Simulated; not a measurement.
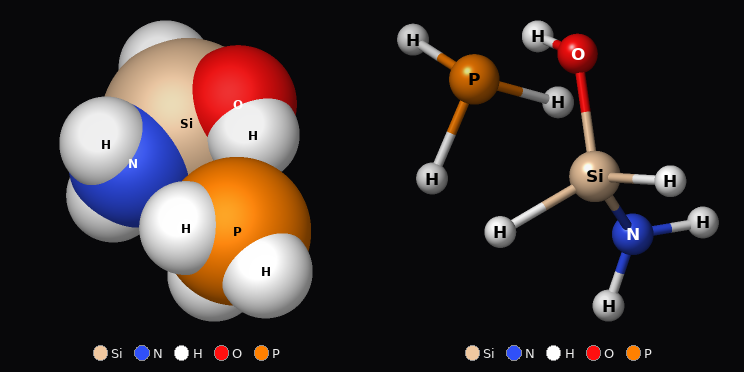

The same structure drawn twice, from different directions.

The computed structure is the end point of a PBE0-D4/def2-TZVP optimisation.

Q: Count the atoms of each element.

A: H8NOPSi, 12 atoms: 8 hydrogen, 1 nitrogen, 1 oxygen, 1 phosphorus and 1 silicon. Judged by distances it falls into 2 fragments: H5NOSi, PH3.

Q: How many bonds of each kind are drawn?

A: 3 P–H, 2 Si–H, 2 N–H, 1 N–Si, 1 O–Si, 1 O–H. Sticks follow a distance rule.

Q: What is the point group of this geometry?

A: C1.

Timing: the PBE0-D4/def2-TZVP run behind this (12 atoms in its input) took 93 s of wall time on 4 threads of Arm Neoverse V2. The host was shared with other jobs. The program was a development build.
